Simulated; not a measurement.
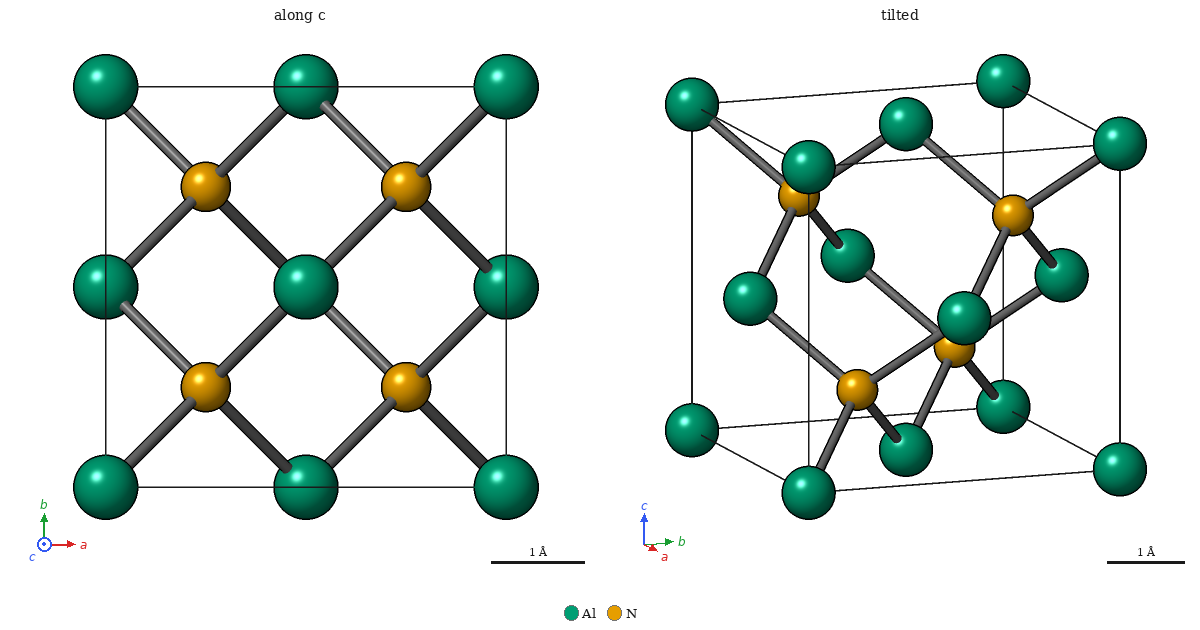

This ball-and-stick model is shown along the c axis and slightly off an axis. The edges of the conventional unit cell are marked.

AlN, space group F-43m (No. 216), a = 4.33 Å, b = 4.33 Å, c = 4.33 Å, α = 90.00°, β = 90.00°, γ = 90.00°.

Computational set-up: unnamed code, DFT, r2SCAN, plane waves, PAW, a cutoff energy of 500 eV, k-points about 0.31 Å⁻¹ apart, no spin polarisation.

Is the electronic structure metallic or gapped?

Answer. An insulator at this level, with a gap of 3.97 eV, indirect; the smallest direct gap is 5.12 eV.

What does the calculation give for ε∞?

Answer. ε∞ averages 4.2.

Provenance: a structure type filled with these elements by a generator (whether the compound takes this form wasn't checked). The cell was then strained or its atoms displaced on purpose. A calculation with the program used it as input.

The run behind this (2 atoms in its input) took 11 s of wall time on 2 threads of AMD EPYC 7R13 (Zen 3), with a peak memory of 0.81 GiB. The host was shared, and the program was a development build.
